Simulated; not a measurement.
# Stretching a chain: linear Mn chain

Runs of a linear Mn chain, by PBEsol; each point is a run of its own.

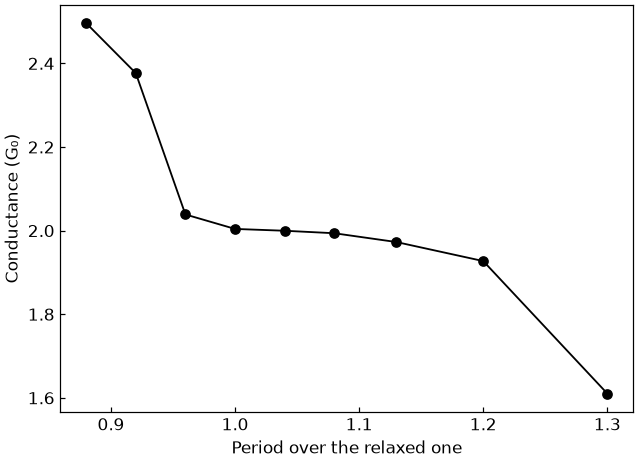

At the relaxed period the conductance is 2.00 G₀; squeezed to 0.88 of it the chain has 2.50 and drawn out to 1.30 it has 1.61. The atoms stay evenly spaced along the axis here, where a real chain might bend, pair up or break. The values count the open channels of a perfect chain, without contacts. Thermal smearing or an odd number of channels over both spins keeps some of them from being whole numbers.

| Period over the relaxed one | Conductance (G₀) |
| --- | --- |
| 0.88 | 2.50 |
| 0.92 | 2.38 |
| 0.96 | 2.04 |
| 1 | 2.00 |
| 1.04 | 2.00 |
| 1.08 | 1.99 |
| 1.13 | 1.97 |
| 1.2 | 1.93 |
| 1.3 | 1.61 |

Unless a measurement is named, the values are calculated.

Measured cost of this study's runs, whether or not they are used above (SCF and transmission, PBEsol, spin-polarised, Mn, 1 atom, cutoff 420 eV), all on 4 threads of Arm Neoverse V2, shared host:

| k-mesh | wall time |
| --- | --- |
| 1×1×36 | 16 s |
| 1×1×34 | 20 s |
| 1×1×33 | 27 s |
| 1×1×31 | 24 s |
| 1×1×30 | 23 s |
| 1×1×29 | 16 s |
| 1×1×28 | 15 s |
| 1×1×26 | 16 s |
| 1×1×24 | 20 s |
